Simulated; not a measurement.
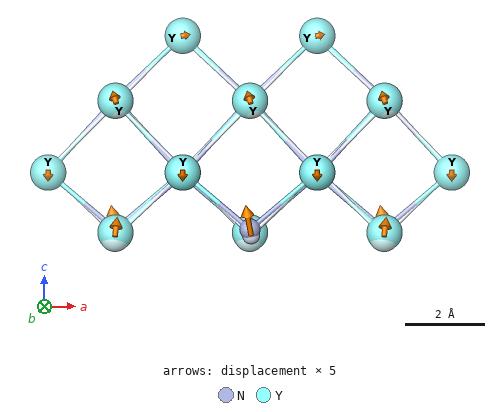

This is a relaxation of a slab of composition N12Y12. The starting structure is drawn faded, the final one solid; orange arrows show the displacements, 5 times their true length.

The picture is a ball-and-stick view of the atoms within 5.8 Å of the atom that moves most (axes of the 2 × 1 repeat of the cell, outlined in the plane, without the vacuum), seen along the b axis.

Theory: DFT, PBEsol, PAW, plane waves.

Input file:
```yaml
crystal:
  lattice:
    - [2.428224, -2.428224, 0.000000]
    - [0.000000, 0.000000, 4.856448]
    - [-22.547620, -22.547620, 0.000000]
  atoms:
    - { symbol: N, position: [0.494573, 0.010516, 0.794919] }
    - { symbol: N, position: [0.497473, 0.997523, 0.581505] }
    - { symbol: N, position: [0.499451, 0.008954, 0.365332] }
    - { symbol: N, position: [0.500296, 0.000482, 0.688854] }
    - { symbol: N, position: [0.507429, 0.997561, 0.473705] }
    - { symbol: N, position: [0.511919, 0.999675, 0.256105] }
    - { symbol: N, position: [0.999763, 0.501428, 0.634944] }
    - { symbol: N, position: [0.000836, 0.496468, 0.419377] }
    - { symbol: N, position: [0.007141, 0.493774, 0.204956] }
    - { symbol: N, position: [0.992023, 0.501134, 0.742356] }
    - { symbol: N, position: [0.997849, 0.496575, 0.526650] }
    - { symbol: N, position: [0.009261, 0.493034, 0.311729] }
    - { symbol: Y, position: [0.999440, 0.000193, 0.634522] }
    - { symbol: Y, position: [0.998299, 0.004513, 0.419475] }
    - { symbol: Y, position: [0.995694, 0.000849, 0.203959] }
    - { symbol: Y, position: [0.999177, 0.995523, 0.742496] }
    - { symbol: Y, position: [0.990457, 0.002262, 0.526666] }
    - { symbol: Y, position: [0.004835, 0.993904, 0.310579] }
    - { symbol: Y, position: [0.498852, 0.507335, 0.796427] }
    - { symbol: Y, position: [0.490477, 0.499931, 0.580140] }
    - { symbol: Y, position: [0.484421, 0.501164, 0.364313] }
    - { symbol: Y, position: [0.497545, 0.500716, 0.688068] }
    - { symbol: Y, position: [0.505854, 0.498977, 0.473819] }
    - { symbol: Y, position: [0.499211, 0.497607, 0.257096] }
kpoints:
  mp_grid: { grid: [6, 4, 1] }
hamiltonian:
  xc: pbesol
scf:
  occupations: { method: fermi_dirac, width: 0.01 }
relax:
  f_tol: 0.03
  max_steps: 80
  escape_saddle: false
  adjacent_minimum: "off"
output:
  forces: true
  eigenvalues: true
  populations: true
```

Command:
```bash
dft run in.yaml --threads 8 --pin off --max-ram 118750MiB --runs-dir r --events-out ev --progress --plain --backend cuda --devices 0,
```

What did the optimiser do to the structure, and how much energy did it gain?

Answer. N9 moves most relative to the layer's centre: 0.17 Å at 21° to the normal (+c side). Largest moves by element: N 0.17 Å, Y 0.14 Å. The lattice vectors keep their values. Some distances before and after: N6–Y15 2.431 → 2.262 Å, N9–Y24 2.410 → 2.247 Å, N6–Y18 2.426 → 2.556 Å, N9–Y24 (another image) 2.371 → 2.248 Å. Bond angles that change, for instance: N9–Y24–N9 91.8° → 99.7°, Y24–N9–Y24 91.8° → 99.7°, Y15–N6–Y15 91.8° → 98.8°. After 5 geometry steps the energy has fallen by 0.715 eV per cell of the calculation. The largest force component goes from 1.1 to 0.015 eV/Å. Cost: 12 s on 1 × NVIDIA GB300 Max-Q with 8 threads of Arm Neoverse-V2, peak memory 2 GiB.
